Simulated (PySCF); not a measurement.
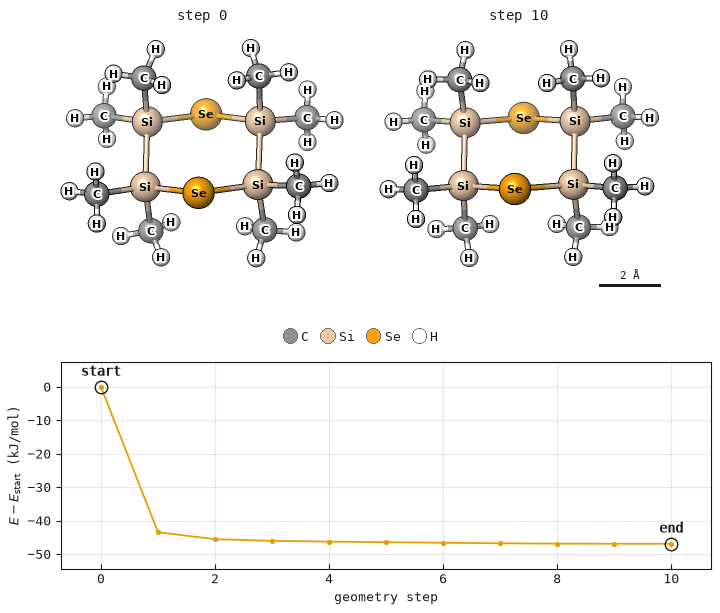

First and last geometry of a relaxation of C8H24Se2Si4, with the history of the run. The picture is a ball-and-stick view, seen face on.

The start comes from GFN2-xTB. Its atoms were then displaced at random by about 0.01 Å.

Level of theory: PBE0-D3(BJ)/def2-SVP geometry optimisation, gas phase in PySCF 2.14.0, density-fitted response routines. 

What do the curves and the structures tell?

It converged. Over 10 geometry steps the energy falls by 46.9 kJ/mol. The largest move after the best rigid fit is that of an H atom, 0.32 Å. Largest moves by element: H 0.32 Å, C 0.18 Å, Se 0.13 Å, Si 0.09 Å. Some distances before and after: Se–Si 2.374 → 2.304 Å, C–Si 1.943 → 1.886 Å, C–H 1.044 → 1.101 Å, C–H 1.065 → 1.100 Å. Bond angles that change, for instance: C–Si–Se 108.5° → 112.7°, Se–Si–C 109.4° → 112.7°, Se–Si–Si 112.6° → 109.4°.

Timing: the PBE0-D3(BJ)/def2-SVP geometry optimisation behind this (38 atoms in its input) took 16 min of wall time on 2 threads of Intel Xeon Platinum 8488C, with a peak memory of 3.8 GiB. The host was shared with other jobs, which can slow a run.
